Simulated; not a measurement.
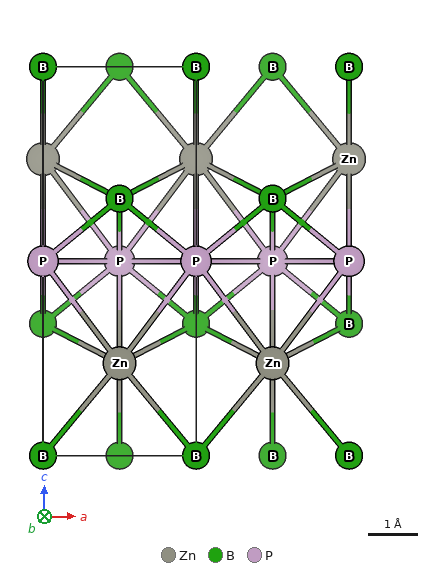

A crystal of ZnB2P (built on the YCuAs2 type) (coarse preliminary run), before the relaxation. A ball-and-stick model of the cell of the calculation, repeated 2 × 1 × 1 with one cell outlined, seen along the b axis.

Case: YCuAs2 type (P4/nmm, No. 129).

Computed with DFT PBE, scalar-relativistic, plane waves, PAW.

Input file:
```yaml
crystal:
  lattice:
    - [3.1861873376, 0.0, 0.0]
    - [0.0, 3.1861873376, 0.0]
    - [0.0, 0.0, 8.097406657]
  atoms:
    - { symbol: Zn, position: [0.5, 0.0, 0.23757] }
    - { symbol: Zn, position: [0.0, 0.5, 0.76243] }
    - { symbol: B, position: [0.0, 0.0, 0.0] }
    - { symbol: B, position: [0.5, 0.5, 0.0] }
    - { symbol: B, position: [0.0, 0.5, 0.33914] }
    - { symbol: B, position: [0.5, 0.0, 0.66086] }
    - { symbol: P, position: [0.0, 0.0, 0.5] }
    - { symbol: P, position: [0.5, 0.5, 0.5] }
basis:
  ecutwfc: 420
kpoints:
  mp_grid: { grid: [6, 6, 2] }
hamiltonian:
  xc: pbe
scf:
  occupations: { method: gaussian, width: 0.1 }
  lower_state_search: "off"
output:
  forces: true
  stress: true
  eigenvalues: true
relax:
  adjacent_minimum: "off"
  f_tol: 0.04
  max_steps: 70
  cell: { stress_tol: 0.4 }
```

Command:
```bash
dft run input.yaml --threads 1 --pin off --max-ram 2560MiB --backend cpu --events-out ev --progress --plain --runs-dir out
```

Q: Where does the relaxation end?

A: After 11 accepted moves (13 points after the start) the energy has fallen by 362 meV per atom. Largest force component: 2.9 eV/Å at the start, 0.012 eV/Å at the end. Pressure: 14.65 GPa at the start and −0.04 GPa at the end. At 2 points the geometry stayed and the basis and grid were re-selected for the new cell (energy shift of 11.1 meV per atom at most each time). The largest moves relative to the cell, 0.88 Å, are those of Zn1 and Zn2. Zn1 goes along −c. Largest moves by element: Zn 0.88 Å, B 0.60 Å. P stays in place. Cell: a = b 3.186 → 3.612 Å (+13.4 %), c 8.097 → 8.611 Å (+6.3 %). Volume +36.6 %. Near-neighbour distances that change, for instance: Zn1–B5 2.398 → 3.474 Å, Zn1–P7 2.656 → 3.622 Å, Zn1–B3 2.498 → 2.150 Å, P7–P8 2.253 → 2.554 Å. Near contacts open, among them: Zn1–B5 (2.40 → 3.47 Å), Zn1–P7 (2.66 → 3.62 Å), Zn1–P8 (2.66 → 3.62 Å), Zn2–B6 (2.40 → 3.47 Å). Bond angles that change, for instance: B3–Zn1–B3 79.3° → 114.3°, Zn1–B4–Zn1 79.3° → 114.3°, P7–B5–P7 101.5° → 133.1°. The space group stays P4/nmm (No. 129).

History of the run:

```tsv
step	E − E(0), meV/atom	largest force component, eV/Å	pressure, GPa	volume, Å³/atom	note
0	0.00	2.9275	14.65	10.275	
1	-131.75	1.8729	5.92	10.821	
2	-222.27	0.9986	2.77	11.142	
3	-302.40	0.7552	-1.57	12.166	
4	-335.47	0.4695	3.91	12.582	
5	-344.31	0.4436	3.25	12.874	
6	-348.16	0.0968	0.39	13.154	
7	-349.22	0.0526	0.07	13.386	
8	-349.32	0.0095	0.11	13.490	
9	-360.45	0.0148	1.02	13.490	same geometry, new basis
10	-361.66	0.0509	0.29	13.801	
11	-361.36	0.0854	-0.07	14.235	
12	-361.91	0.0123	-0.03	14.041	
13	-362.39	0.0125	-0.04	14.041	same geometry, new basis
```

The structure at the end:

```
Zn B P
1.0
     3.61178    0.00000    0.00000
     0.00000    3.61178    0.00000
     0.00000    0.00000    8.61073
Zn B P
2 4 2
Direct
  0.50000 0.00000 0.13542
  0.00000 0.50000 0.86458
  0.00000 0.00000 0.00000
  0.50000 0.50000 0.00000
  0.00000 0.50000 0.40896
  0.50000 0.00000 0.59104
  0.00000 0.00000 0.50000
  0.50000 0.50000 0.50000
```

After the run, drawn alike:

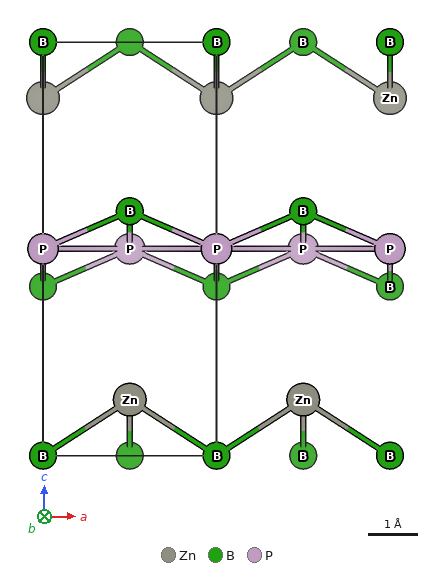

Limits of the set-up: the k-point mesh may be coarse for a cell with partly filled bands.

Cost: the PBE cell relaxation behind this (8 atoms in its input) needed 2 min of wall time on one thread of Arm Neoverse N1, with a peak memory of 0.39 GiB. The host was shared with other jobs. The program was a development build.
